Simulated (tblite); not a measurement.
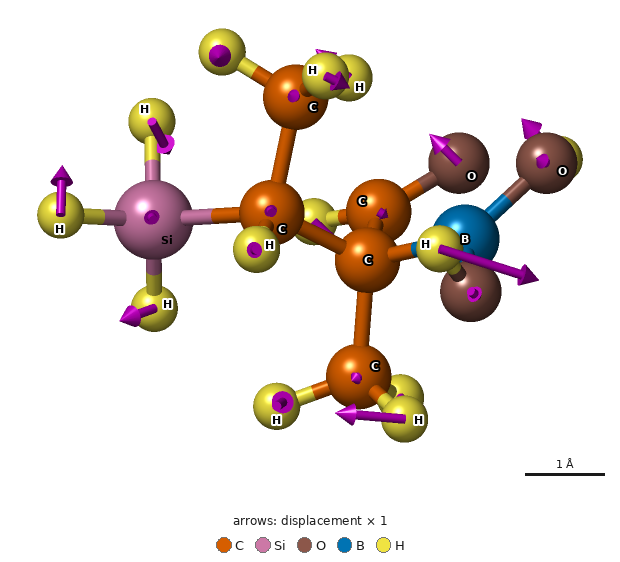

This is a relaxation of C5H13BO3Si. The starting structure is drawn; purple arrows show the displacements, at their true length. The two geometries are superimposed by the best rigid fit.

Style: ball-and-stick. Shown from a free direction.

The calculation used tblite, GFN2-xTB geometry optimisation, gas phase. 

**Describe the change and its energy.**

The energy falls by 42.9 kcal/mol in 169 geometry steps. The largest move after the best rigid fit is that of an H atom, 1.38 Å. By element the largest moves are H 1.38 Å, O 0.54 Å, Si 0.21 Å, C 0.15 Å, B 0.06 Å. Near-neighbour distances that change, for instance: B–O 1.458 → 1.347 Å, B–C 1.584 → 1.637 Å, C–Si 1.862 → 1.913 Å, H–O 1.005 → 0.958 Å. Among the angles between lasting bonds that change: C–C–H 111.9° → 105.0°, H–C–H 114.6° → 108.2°, C–C–C 105.6° → 111.9°. Among other motions, groups turn about B–O by about 85°, C–C by about 40°, C–C by about 40°.

Run time: the GFN2-xTB geometry optimisation behind this (23 atoms in its input) needed 2.8 s (wall time) on one thread of Arm Neoverse N1, with a peak memory of 0.18 GiB. The host was shared, so the time is rough.
